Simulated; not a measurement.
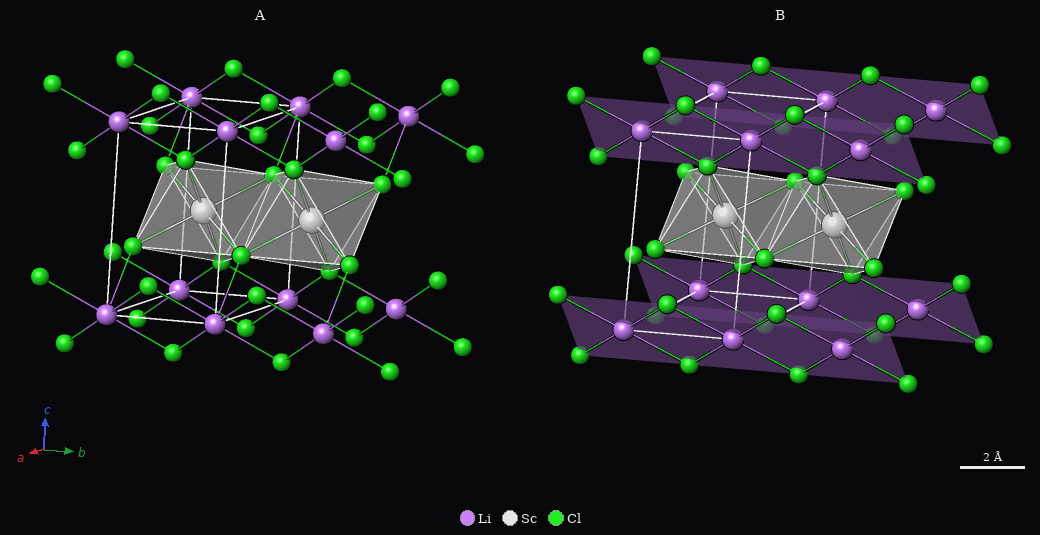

Two geometries of a crystal of LiScCl4 (built on the CuTeO4-65 type type), drawn at one scale. One is the start of a relaxation, the other its converged end. The picture is a polyhedral view of the cell of the calculation, repeated 1 × 2 × 1 with one cell outlined, seen slightly off an axis.

Method: DFT, PBEsol, plane waves, PAW. Set-up: plane-wave cutoff 420 eV; k-point mesh 4 × 6 × 4; occupations fermi dirac; smearing width 0.03 eV; no spin polarisation; cell and atoms relaxed; force threshold 0.01 eV/Å; at most 120 steps.

Which of the two is the end point?

Answer. Structure A is the relaxed one. The largest moves relative to the cell, 0.23 Å, are those of Cl atoms. Sc and Li stay in place. The volume changes by −5.0 %, with a 6.280 → 6.056 Å (−3.6 %), b 3.713 → 3.682 Å (−0.8 %), c 6.280 → 6.086 Å (−3.1 %), β 103.9° → 95.6°. Near-neighbour distances that change, for instance: Cl–Li 3.339 → 2.808 Å, Cl–Li 2.374 → 2.466 Å, Cl–Sc 2.390 → 2.436 Å, Cl–Sc 2.455 → 2.500 Å. Among the angles between lasting bonds that change: Cl–Li–Cl 77.1° → 83.4°, Cl–Li–Cl 102.9° → 96.6°, Li–Cl–Li 102.9° → 96.6°. The space group stays P2/m (No. 10). Over 7 accepted moves (8 points after the start) the energy falls by 0.213 eV per cell of the calculation. The largest force component goes from 0.58 to 0.0023 eV/Å. Pressure: 2.99 GPa at the start and 0.01 GPa at the end. The SCF was repeated once at an unchanged geometry on a basis and grid sized afresh for the cell, which shifted the energy by 0.1 meV per cell of the calculation at most.

The PBEsol relaxation behind this (6 atoms in its input) took 87 s on 2 threads of Arm Neoverse N1, with a peak memory of 0.48 GiB. Command: `dft run input.yaml --threads 2 --pin off --max-ram 2211MiB --backend cpu --events-out ev --progress --plain --runs-dir out`. The host was shared with other jobs. The program was a development build.
